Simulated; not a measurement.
Geometry relaxation, with input and output: C$_{2}$H$_{5}$Si (charge +1)

The run: geometry relaxation of C$_{2}$H$_{5}$Si, charge +1. Method and program: PBE0/def2-SVP, RKS.

The geometry comes from this level: PBE0-D4/def2-TZVP. Figures and captions count atoms from 1; the log counts them from 0 in places.

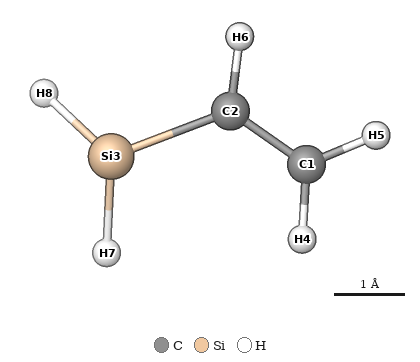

Figure 1. The starting structure (ball-and-stick view, seen on its broad side; atoms are numbered from 1 in the order of the input).

**Input**
```yaml
crystal:
  periodic: [false, false, false]
  atoms:
    - {symbol: C, position_ang: [-0.408600, 0.930200, -0.877900]}
    - {symbol: C, position_ang: [-0.357700, 0.348900, 0.326600]}
    - {symbol: Si, position_ang: [0.886400, -0.913500, 0.807600]}
    - {symbol: H, position_ang: [0.266200, 0.644900, -1.679900]}
    - {symbol: H, position_ang: [-1.129000, 1.708400, -1.111700]}
    - {symbol: H, position_ang: [-1.056700, 0.689200, 1.089200]}
    - {symbol: H, position_ang: [1.531500, -1.544100, -0.375100]}
    - {symbol: H, position_ang: [0.360000, -1.921200, 1.765400]}
basis:
  gaussian: {orbitals: def2-SVP}
total_charge: 1
hamiltonian: {xc: {name: PBE0}}
relax: {}
```

Command:
```bash
dft run molecule.yaml --threads 1 --pin off --max-ram 3480MiB --events-out events.jsonl --progress --plain --runs-dir runs
```

**Output**
```
The last accepted step is kept in runs//last_step.txt (removed where the run ends without a failure and the disk answers)
Functional definition: PBE0
  name "PBE0"
  parameter a = 0.25
  parameter kappa = 0.804
  parameter beta = 0.06672455060314922
  exchange = (1 - a)*pbe_x(kappa = kappa, mu = beta*pi^2/3) + a*exact_x
  correlation = pbe_c(beta = beta)
780 factors; integrals over basis functions are off by at most 2.6e-4 eV
mean field evaluation 1: about -10003.1587 eV, gradient 5.8e1 eV
mean field evaluation 2: about -9972.1403 eV, gradient 1.0e2 eV
mean field evaluation 4: about -10012.8298 eV, gradient 8.0e0 eV
mean field evaluation 8: about -10013.0032 eV, gradient 1.3e-1 eV
mean field evaluation 16: about -10013.0033 eV, gradient 1.3e-5 eV
mean field -10013.00329676 eV, -367.9710840984 hartree, gradient 1.3e-5 eV, S^2 0.000000; 0 other end points of the search recorded, 0 dependent functions left out
the calculation of the forces begins
reference -10013.00332006 eV, -367.9710849548 hartree; 15, 15 occupied and 56, 56 virtual orbitals, 780 factors
relax step   1: F+E_penalty+E_count = -10013.00329676 eV  Δ(F+E_penalty+E_count) = +0.000e0 eV  max|allowed force component| = 2.422e0 eV/Å  Δτ_max = 0.0000 Å  (25 SCF iters, accepted)
these checks for a lower state are left out or cut short: starts, cluster_reference, orbital_swaps, neighbouring_geometries, increment
780 factors; integrals over basis functions are off by at most 2.7e-4 eV
mean field -10013.53238318 eV, -367.9905276659 hartree, gradient 1.1e-5 eV, S^2 0.000000; 0 other end points of the search recorded, 0 dependent functions left out
the calculation of the forces begins
reference -10013.53240630 eV, -367.9905285157 hartree; 15, 15 occupied and 56, 56 virtual orbitals, 780 factors
relax step   2: F+E_penalty+E_count = -10013.53238318 eV  Δ(F+E_penalty+E_count) = -5.291e-1 eV  max|allowed force component| = 1.031e0 eV/Å  Δτ_max = 0.1978 Å  (28 SCF iters, accepted)
these checks for a lower state are left out or cut short: starts, cluster_reference, orbital_swaps, neighbouring_geometries, increment
780 factors; integrals over basis functions are off by at most 2.8e-4 eV
mean field -10013.60866970 eV, -367.9933311438 hartree, gradient 1.3e-5 eV, S^2 0.000000; 0 other end points of the search recorded, 0 dependent functions left out
the calculation of the forces begins
reference -10013.60869281 eV, -367.9933319931 hartree; 15, 15 occupied and 56, 56 virtual orbitals, 780 factors
relax step   3: F+E_penalty+E_count = -10013.60866970 eV  Δ(F+E_penalty+E_count) = -7.629e-2 eV  max|allowed force component| = 4.710e-1 eV/Å  Δτ_max = 0.1307 Å  (27 SCF iters, accepted)
these checks for a lower state are left out or cut short: starts, cluster_reference, orbital_swaps, neighbouring_geometries, increment
780 factors; integrals over basis functions are off by at most 2.9e-4 eV
mean field evaluation 32: about -10013.6132 eV, gradient 1.9e-2 eV
mean field -10013.61257553 eV, -367.9934746804 hartree, gradient 2.4e-5 eV, S^2 0.000000; 0 other end points of the search recorded, 0 dependent functions left out
the calculation of the forces begins
reference -10013.61259867 eV, -367.9934755307 hartree; 15, 15 occupied and 56, 56 virtual orbitals, 780 factors
relax step   4: F+E_penalty+E_count = -10013.61257553 eV  Δ(F+E_penalty+E_count) = -3.906e-3 eV  max|allowed force component| = 3.497e-1 eV/Å  Δτ_max = 0.0638 Å  (24 SCF iters, accepted)
these checks for a lower state are left out or cut short: starts, cluster_reference, orbital_swaps, neighbouring_geometries, increment
780 factors; integrals over basis functions are off by at most 2.9e-4 eV
mean field -10013.63707795 eV, -367.9943751275 hartree, gradient 3.4e-5 eV, S^2 0.000000; 0 other end points of the search recorded, 0 dependent functions left out
the calculation of the forces begins
reference -10013.63710101 eV, -367.9943759750 hartree; 15, 15 occupied and 56, 56 virtual orbitals, 780 factors
relax step   5: F+E_penalty+E_count = -10013.63707795 eV  Δ(F+E_penalty+E_count) = -2.450e-2 eV  max|allowed force component| = 2.659e-1 eV/Å  Δτ_max = 0.0665 Å  (23 SCF iters, accepted)
these checks for a lower state are left out or cut short: starts, cluster_reference, orbital_swaps, neighbouring_geometries, increment
780 factors; integrals over basis functions are off by at most 2.8e-4 eV
mean field -10013.65781416 eV, -367.9951371692 hartree, gradient 1.1e-5 eV, S^2 0.000000; 0 other end points of the search recorded, 0 dependent functions left out
the calculation of the forces begins
reference -10013.65783723 eV, -367.9951380173 hartree; 15, 15 occupied and 56, 56 virtual orbitals, 780 factors
relax step   6: F+E_penalty+E_count = -10013.65781416 eV  Δ(F+E_penalty+E_count) = -2.074e-2 eV  max|allowed force component| = 5.242e-2 eV/Å  Δτ_max = 0.1122 Å  (26 SCF iters, accepted)
these checks for a lower state are left out or cut short: starts, cluster_reference, orbital_swaps, neighbouring_geometries, increment
780 factors; integrals over basis functions are off by at most 2.9e-4 eV
mean field -10013.65848810 eV, -367.9951619362 hartree, gradient 1.5e-5 eV, S^2 0.000000; 0 other end points of the search recorded, 0 dependent functions left out
the calculation of the forces begins
reference -10013.65851120 eV, -367.9951627850 hartree; 15, 15 occupied and 56, 56 virtual orbitals, 780 factors
relax step   7: F+E_penalty+E_count = -10013.65848810 eV  Δ(F+E_penalty+E_count) = -6.739e-4 eV  max|allowed force component| = 1.163e-2 eV/Å  Δτ_max = 0.0254 Å  (24 SCF iters, accepted)
these checks for a lower state are left out or cut short: starts, cluster_reference, orbital_swaps, neighbouring_geometries, increment
780 factors; integrals over basis functions are off by at most 2.9e-4 eV
mean field -10013.65853471 eV, -367.9951636490 hartree, gradient 1.1e-5 eV, S^2 0.000000; 0 other end points of the search recorded, 0 dependent functions left out
the calculation of the forces begins
reference -10013.65855781 eV, -367.9951644980 hartree; 15, 15 occupied and 56, 56 virtual orbitals, 780 factors
relax step   8: F+E_penalty+E_count = -10013.65853471 eV  Δ(F+E_penalty+E_count) = -4.661e-5 eV  max|allowed force component| = 6.416e-3 eV/Å  Δτ_max = 0.0052 Å  (22 SCF iters, accepted)
780 factors; integrals over basis functions are off by at most 2.9e-4 eV
mean field evaluation 64: about -10013.4642 eV, gradient 8.6e0 eV
```

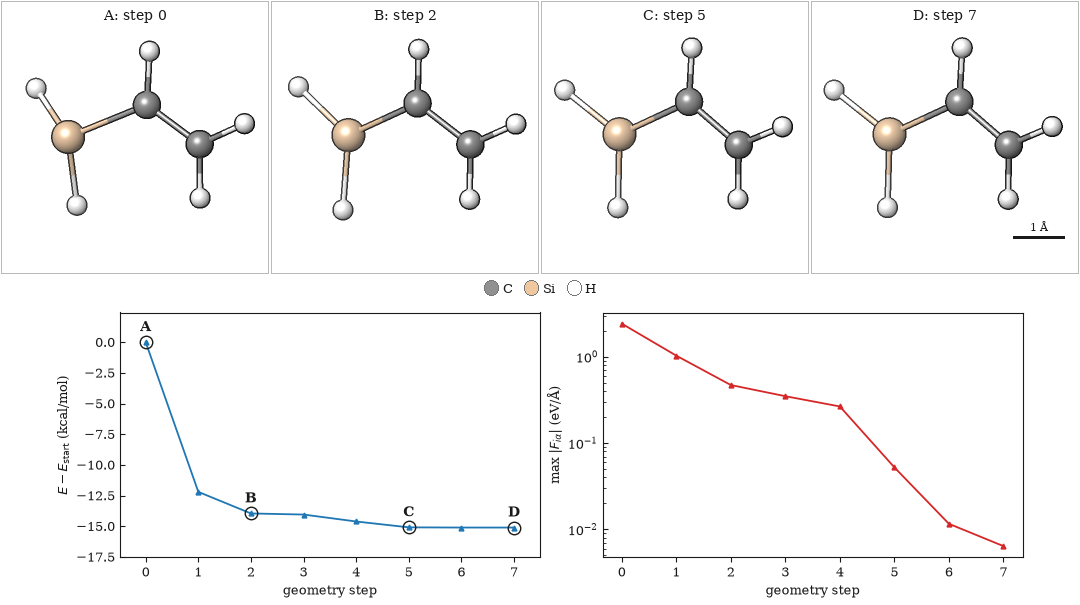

Figure 2. Frames of the relaxation (ball-and-stick view, seen at a tilt) above the curves, on which the letters mark them (the first geometry is step 0 here and step 1 in the log).

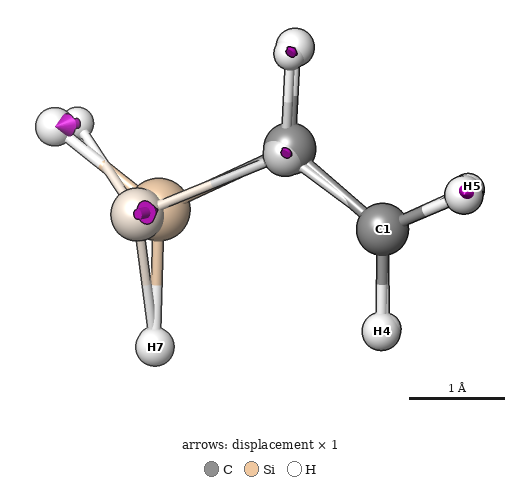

Figure 3. Start (faint) and end (solid) with the displacements as pink arrows, at true length (ball-and-stick view, seen at a tilt). The two geometries are laid on each other by the best rigid fit. After 7 geometry steps the energy has fallen by 15.1 kcal/mol. The largest force component goes from 2.4 to 0.0064 eV/Å. The atom that moves furthest after the best rigid fit is Si3 (0.35 Å). By element the largest moves are Si 0.35 Å, H 0.31 Å, C 0.10 Å. Among the contacts that change: C2–Si3 1.837 → 1.792 Å, C1–C2 1.338 → 1.358 Å, C1–H4 1.086 → 1.097 Å, Si3–H7 1.487 → 1.480 Å. Among the angles that change: C2–Si3–H8 113.3° → 122.0°, H7–Si3–H8 112.2° → 119.2°, C2–Si3–H7 112.1° → 118.8°. (Atoms are counted from 1 in the order of the input.)

```
mean field -10013.65853471 eV, -367.9951636490 hartree, gradient 1.1e-5 eV, S^2 0.000000; 1 other end points of the search recorded, 0 dependent functions left out
the calculation of the forces begins
reference -10013.65855781 eV, -367.9951644980 hartree; 15, 15 occupied and 56, 56 virtual orbitals, 780 factors
Total energy: -10013.65855781 eV, -367.9951644980 hartree
Atom 0 at    -0.378758     0.945923    -0.873869 Å, force     0.000692     0.002903    -0.006416 eV/Å
Atom 1 at    -0.447225     0.314793     0.326130 Å, force    -0.001564     0.001922    -0.002133 eV/Å
Atom 2 at     0.623549    -1.085123     0.647472 Å, force     0.002565    -0.003142     0.001193 eV/Å
Atom 3 at     0.310510     0.637299    -1.669238 Å, force    -0.000221     0.000273    -0.000153 eV/Å
Atom 4 at    -1.021530     1.805168    -1.100283 Å, force    -0.000800     0.000001     0.002362 eV/Å
Atom 5 at    -1.153234     0.660403     1.090793 Å, force     0.000494    -0.001751     0.002489 eV/Å
Atom 6 at     1.562747    -1.521392    -0.409807 Å, force    -0.000598     0.000003     0.001134 eV/Å
Atom 7 at     0.596042    -1.814271     1.933001 Å, force    -0.000569    -0.000210     0.001524 eV/Å
Dipole moment:     0.160408    -0.201820     0.034562 e Å
```

**Trajectory as extended XYZ (Å, eV, eV/Å), 8 frames, from step=1 to step=8**
```
8
Properties=species:S:1:pos:R:3:forces:R:3 step=1 energy=-10013.00330
C    -0.4086    0.9302   -0.8779    0.4303   0.0969  -0.7720
C    -0.3577    0.3489    0.3266    0.8863  -0.1412   1.6211
Si    0.8864   -0.9135    0.8076   -2.4223  -0.8407  -1.6639
H     0.2662    0.6449   -1.6799    0.3397   0.0888  -0.2888
H    -1.1290    1.7084   -1.1117   -0.4870   0.0502  -0.1214
H    -1.0567    0.6892    1.0892   -0.1440   0.0599   0.3153
H     1.5315   -1.5441   -0.3751    0.7662   0.3402   0.2393
H     0.3600   -1.9212    1.7654    0.6308   0.3460   0.6705
8
Properties=species:S:1:pos:R:3:forces:R:3 step=2 energy=-10013.53238
C    -0.3956    0.9528   -0.8797    0.1736  -0.1057  -0.1139
C    -0.3301    0.4113    0.3574    0.3279  -0.5945   0.3855
Si    0.7493   -1.0201    0.7130   -1.0312  -0.0623  -0.6191
H     0.2875    0.6628   -1.6825    0.1186   0.0681  -0.0984
H    -1.1642    1.6880   -1.1370   -0.0684   0.0417  -0.0041
H    -1.0654    0.7064    1.1115    0.0356   0.1076   0.1723
H     1.6145   -1.5360   -0.3947    0.0735   0.2069   0.3681
H     0.3960   -1.9225    1.8562    0.3703   0.3383  -0.0905
8
Properties=species:S:1:pos:R:3:forces:R:3 step=3 energy=-10013.60867
C    -0.4134    0.9363   -0.8931    0.1717   0.2563   0.0965
C    -0.3785    0.3798    0.3442    0.1877  -0.4710   0.1582
Si    0.6541   -1.0864    0.6528   -0.1050   0.1534   0.0520
H     0.2978    0.6714   -1.6859   -0.1409  -0.1309  -0.0466
H    -1.1362    1.7301   -1.1344    0.0950  -0.0806   0.0233
H    -1.0549    0.7397    1.1352    0.0080  -0.1387  -0.1449
H     1.6667   -1.5174   -0.3750   -0.3434   0.1168   0.3039
H     0.4564   -1.9107    1.9003    0.1268   0.2946  -0.4424
8
Properties=species:S:1:pos:R:3:forces:R:3 step=4 energy=-10013.61258
C    -0.4055    0.9319   -0.8850    0.2385   0.1072  -0.0394
C    -0.3750    0.3621    0.3494   -0.2120   0.1327  -0.0957
Si    0.6398   -1.0871    0.6806    0.2599  -0.0685  -0.3288
H     0.2757    0.6549   -1.6995   -0.0649  -0.1205  -0.0067
H    -1.1165    1.7423   -1.1152    0.1283  -0.1412   0.0763
H    -1.0721    0.7768    1.0862    0.0019  -0.2625   0.2215
H     1.6523   -1.4880   -0.3612   -0.3497   0.1096   0.3289
H     0.4933   -1.9501    1.8890   -0.0021   0.2432  -0.1561
8
Properties=species:S:1:pos:R:3:forces:R:3 step=5 energy=-10013.63708
C    -0.3752    0.9572   -0.8726   -0.2466  -0.2659  -0.1581
C    -0.3889    0.3642    0.3504   -0.0250  -0.0152  -0.0288
Si    0.6359   -1.0831    0.6502    0.0904   0.0052   0.0704
H     0.2657    0.6142   -1.6985    0.0469   0.1283   0.1379
H    -1.0913    1.7548   -1.1189    0.1895   0.0400   0.0684
H    -1.0954    0.7212    1.1144    0.1113  -0.0774  -0.0282
H     1.6465   -1.4870   -0.3709   -0.1964   0.0504   0.1295
H     0.4947   -1.8987    1.8901    0.0299   0.1345  -0.1911
8
Properties=species:S:1:pos:R:3:forces:R:3 step=6 energy=-10013.65781
C    -0.3790    0.9413   -0.8732    0.0070  -0.0310   0.0297
C    -0.4414    0.3245    0.3346    0.0399  -0.0283  -0.0425
Si    0.6241   -1.0805    0.6500    0.0012  -0.0060  -0.0108
H     0.3082    0.6220   -1.6649    0.0194   0.0046  -0.0302
H    -1.0256    1.7931   -1.1100   -0.0241   0.0402  -0.0057
H    -1.1434    0.6741    1.0979   -0.0524   0.0251   0.0482
H     1.5678   -1.4973   -0.4115   -0.0001  -0.0144   0.0141
H     0.5813   -1.8345    1.9213    0.0092   0.0098  -0.0028
8
Properties=species:S:1:pos:R:3:forces:R:3 step=7 energy=-10013.65849
C    -0.3780    0.9450   -0.8732   -0.0047   0.0011  -0.0041
C    -0.4474    0.3160    0.3280   -0.0116   0.0064   0.0025
Si    0.6233   -1.0842    0.6477    0.0012  -0.0020  -0.0004
H     0.3114    0.6336   -1.6672    0.0018   0.0042  -0.0026
H    -1.0205    1.8038   -1.1025    0.0013  -0.0018   0.0046
H    -1.1542    0.6622    1.0921    0.0101  -0.0038  -0.0061
H     1.5614   -1.5169   -0.4119    0.0014  -0.0031   0.0030
H     0.5962   -1.8166    1.9314    0.0006  -0.0010   0.0031
8
Properties=species:S:1:pos:R:3:forces:R:3 step=8 energy=-10013.65854
C    -0.3788    0.9459   -0.8739    0.0007   0.0029  -0.0064
C    -0.4472    0.3148    0.3261   -0.0016   0.0019  -0.0021
Si    0.6235   -1.0851    0.6475    0.0026  -0.0031   0.0012
H     0.3105    0.6373   -1.6692   -0.0002   0.0003  -0.0002
H    -1.0215    1.8052   -1.1003   -0.0008   0.0000   0.0024
H    -1.1532    0.6604    1.0908    0.0005  -0.0018   0.0025
H     1.5627   -1.5214   -0.4098   -0.0006   0.0000   0.0011
H     0.5960   -1.8143    1.9330   -0.0006  -0.0002   0.0015
```

**Results in brief**

```tsv
quantity	value
outcome	converged
total energy	−367.995164 hartree
basis functions	71
largest force	0.007 eV/Å
SCF solution under orbital rotations	stable
hardware	1 thread of Intel Xeon @ 2.50GHz (Skylake/Cascade Lake), 32 GiB of memory available, shared host
wall time	20 s
peak memory	0.14 GiB
```
